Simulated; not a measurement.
# Relaxation around Cs on the B site in BN

Cs on the B site in BN, a crystal with space group F4̄3m: charge state +1, in a supercell of 128 atoms whose total spin moment was set to 3 μB. The atoms were relaxed with r²SCAN.

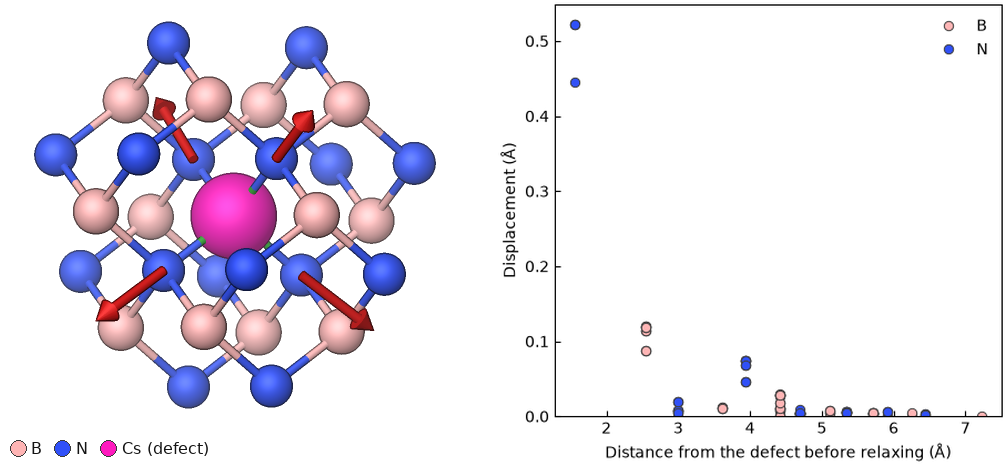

Left: the surroundings of the defect before relaxing, with arrows 3 times as long as the displacements. Right: how far each other atom moves.

The nearest neighbours of the Cs atom are four N. Their distance from it grows from 1.56 to 2.07 Å on average. They don't all do so alike: afterwards they lie between 2.05 and 2.13 Å away. Cs itself leaves the site's centre by 0.12 Å. The largest displacement of another atom is 0.52 Å; beyond 5.1 Å, half the shortest distance between a defect and its periodic image, no atom moves by more than 0.01 Å.

Cost of the run (relaxation of atoms, r2SCAN, spin-polarised, CsB63N64, 128 atoms, charge +1, k-mesh 1×1×1, cutoff 500 eV): 13 min of wall time on 4 threads of Intel Xeon Platinum 8175M at 2.50GHz (Skylake/Cascade Lake), shared host.
